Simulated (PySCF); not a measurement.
## Cl⁺: atomic calculation

- system: Cl⁺, configuration 1s2 2s2 2p6 3s2 3p4, multiplicity 3.
- method: unrestricted revPBE, ANO-RCC-VTZP, spin-free X2C-1e, Gaussian nucleus (PySCF)

**Input file**
```python
from pyscf import gto, scf, dft, mp, cc
import basis_set_exchange as bse
mol = gto.M(atom="Cl 0 0 0", charge=1, spin=2, symmetry="D2h",
            basis=gto.basis.parse(bse.get_basis("ANO-RCC-VTZP", elements=["Cl"], fmt="nwchem")),
            nucmod="G")
mf = dft.UKS(mol, xc="PBE_R,PBE").sfx2c1e()
mf.irrep_nelec = {'Ag': (3, 3), 'B1u': (2, 1), 'B2u': (2, 2), 'B3u': (2, 1)}
mf.kernel()
```

The script is an equivalent of what the driver set up; the driver started from orbitals of its own, so the log can be shorter than this script's would be, and it computed the properties (radii, ⟨L²⟩, response) afterwards. It held the occupations shell by shell, which the script's counts by irreducible representation don't always enforce.

Hardware: 1 CPU thread, shared host.

**The program's output (extracts)**
```
damping factor = 0
level_shift factor = 0
DIIS = <class 'pyscf.scf.diis.CDIIS'>
diis_start_cycle = 1
diis_space = 10
diis_damp = 0
SCF conv_tol = 1e-09
SCF conv_tol_grad = None
number electrons alpha = 9  beta = 7
XC functionals = PBE_R,PBE
    Y. Zhang and W. Yang.,  Phys. Rev. Lett. 80, 890 (1998)
    J. P. Perdew, K. Burke, and M. Ernzerhof.,  Phys. Rev. Lett. 77, 3865 (1996)
    J. P. Perdew, K. Burke, and M. Ernzerhof.,  Phys. Rev. Lett. 78, 1396 (1997)
cycle= 1 E= -461.02572874335  delta_E= -0.00735  |g|= 0.0183  |ddm|= 0.0808
cycle= 2 E= -461.025858373558  delta_E= -0.00013  |g|= 0.00343  |ddm|= 0.0151
cycle= 3 E= -461.025864373734  delta_E= -6e-06  |g|= 0.00144  |ddm|= 0.0039
cycle= 4 E= -461.025865186554  delta_E= -8.13e-07  |g|= 0.00019  |ddm|= 0.00108
cycle= 5 E= -461.025865202711  delta_E= -1.62e-08  |g|= 6.23e-06  |ddm|= 0.000158
cycle= 6 E= -461.025865202733  delta_E= -2.14e-11  |g|= 3.62e-07  |ddm|= 5.58e-06
converged SCF energy = -461.025865202733  <S^2> = 2.0038675  2S+1 = 3.0025772
```

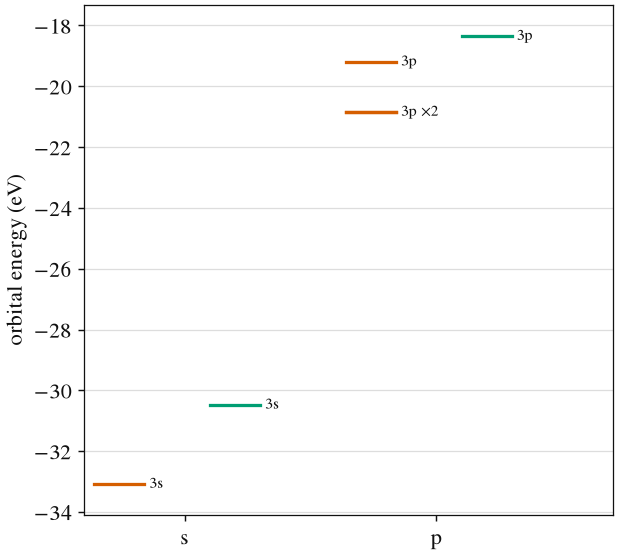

**Figure 1.** Orbital energies of the mean field, from the top down to −33.1 eV, by angular momentum, α spin at the left of each column and β at the right; ×n counts the orbitals under one label. The highest filled orbital is 3p β at −18.3 eV, the lowest empty one p β at −17.7 eV.

**Summary**

```
      quantity                     value
       outcome                 converged
  total energy       −461.025865 hartree
          ⟨S²⟩                     2.004
          ⟨L²⟩                      2.02
SCF iterations                         6
      CPU time  0.54 s (integrals apart)
```
